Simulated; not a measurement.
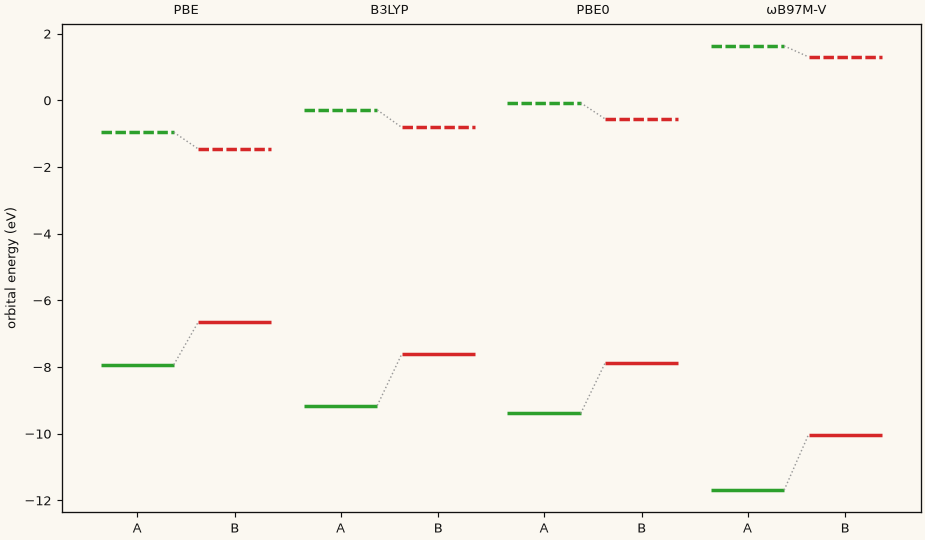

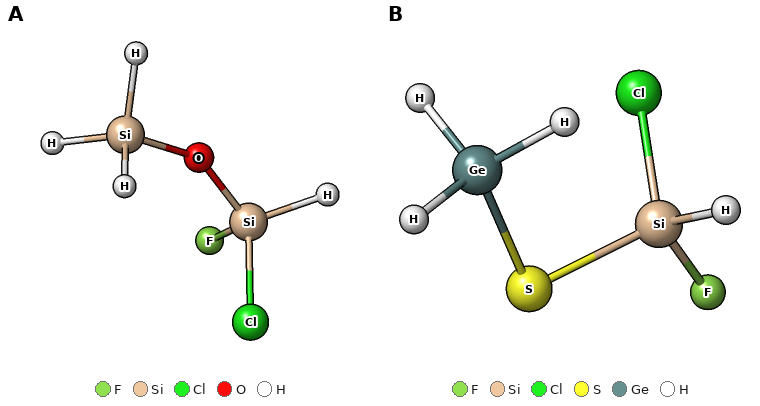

One change: A, Si₂H₄OClF (SMILES F[Si@H](Cl)O[SiH3]), becomes B, GeSiH₄SClF (SMILES F[Si@@H](Cl)[S][GeH3]). SiH₃O (bound through O) on Si is replaced by GeH₃S (bound through S). HOMO (solid) and LUMO (dashed) computed in def2-TZVPP at PBE0-D4/def2-TZVP geometries, both minima by their frequencies, gas phase. Empty levels above zero depend strongly on the basis.

> What does the change do to HOMO and LUMO?

PBE: the HOMO rises by 1.28 eV, the LUMO falls by 0.50 eV, and the separation goes from 6.97 to 5.19 eV. B3LYP: the HOMO rises by 1.54 eV, the LUMO falls by 0.52 eV, and the separation goes from 8.87 to 6.81 eV. PBE0: the HOMO rises by 1.52 eV, the LUMO falls by 0.48 eV, and the separation goes from 9.32 to 7.32 eV. ωB97M-V: the HOMO rises by 1.67 eV, the LUMO falls by 0.33 eV, and the separation goes from 13.32 to 11.33 eV.

> Do the functionals agree on the effect?

They agree on the direction for both levels; the HOMO shift lies between 1.28 and 1.67 eV and the LUMO shift between −0.52 and −0.33 eV, while the separations themselves differ by up to 6.4 eV between functionals.

Known limits of this run: one conformer of each flexible molecule.
